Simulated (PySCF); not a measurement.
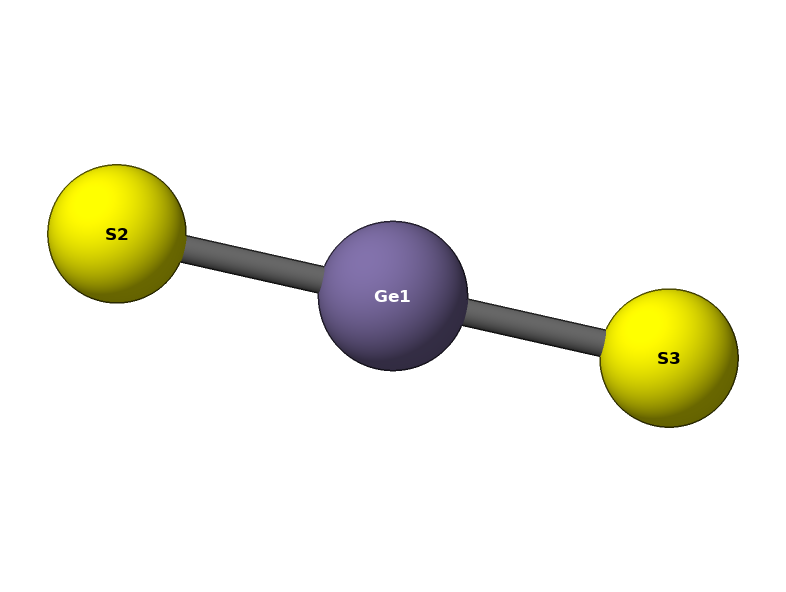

The questions are on atomic polar tensor charges. Computed geometry: B3LYP/def2-TZVP optimisation. Properties computed with RKS-based B3LYP, Ge def2-TZVP, S def2-TZVP; non-relativistic; density fitting (PySCF 2.14.0).

Give the atomic polar tensor charges atom by atom.

| atom | value (e) |
| --- | --- |
| Ge1 | 0.85 |
| S2 | −0.43 |
| S3 | −0.43 |

Run time: the PySCF run behind this (3 atoms in its input) took 15 s of wall time on 4 threads of Arm Neoverse V1. The host was shared with other jobs.
